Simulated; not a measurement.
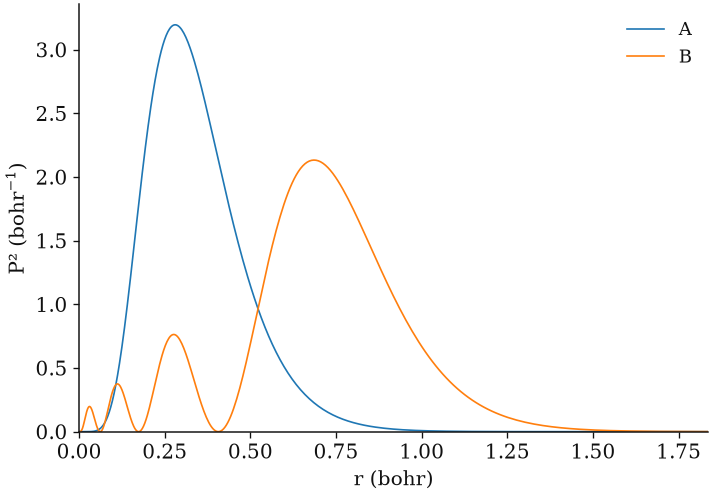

The Np²¹⁺ ion in the configuration [Xe] 4f14 5d2 6s2 (open shells shared over both j by 2j + 1). The calculation used the in-house radial solver at this level: Dirac Kohn-Sham, PBEsol, spin-unpolarised, spherical densities, finite nucleus.

The plot shows the radial probability densities P² (large components) of 4f7/2 and 5p3/2.

Q: Which curve belongs to which orbital?

Answer: A is 4f7/2; B is 5p3/2. 4f7/2: outer maximum at 0.280 bohr, ⟨r⟩ = 0.344 bohr, 0 nodes, eigenvalue −863.4 eV; 5p3/2: outer maximum at 0.686 bohr, ⟨r⟩ = 0.706 bohr, 3 nodes, eigenvalue −636.0 eV.

The run behind this took 0.23 s on one thread (processor not recorded).
